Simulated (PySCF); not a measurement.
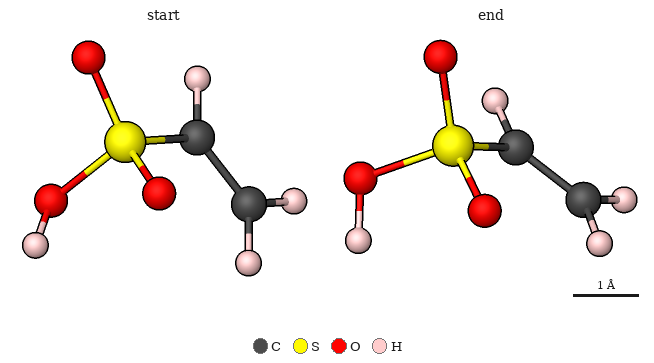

The structure of C₂H₄O₃S before (left) and after (right) a relaxation, at one scale.

A ball-and-stick model, seen from a free direction.

The start comes from MMFF94s.

All numbers below come from PBE0-D3(BJ)/def2-SVP geometry optimisation, gas phase (PySCF 2.14.0, density-fitted response routines). 

**Describe what moved and what it gained.**

The energy falls by 16.3 kJ/mol in 15 geometry steps. The atom that moves furthest after the best rigid fit is an H atom (0.63 Å). Largest moves by element: H 0.63 Å, O 0.47 Å, C 0.22 Å, S 0.08 Å. Some distances before and after: C–S 1.729 → 1.761 Å, C–H 1.081 → 1.093 Å, C–C 1.340 → 1.329 Å, O–S 1.612 → 1.623 Å. Among the angles between lasting bonds that change: C–C–H 122.3° → 125.9°, S–C–H 116.8° → 113.7°, O–S–O 105.1° → 107.5°. Among other motions, groups turn about O–S by about 40°, C–S by about 35°. The run took 66 s on 1 thread of Arm Neoverse V1, on a shared host.
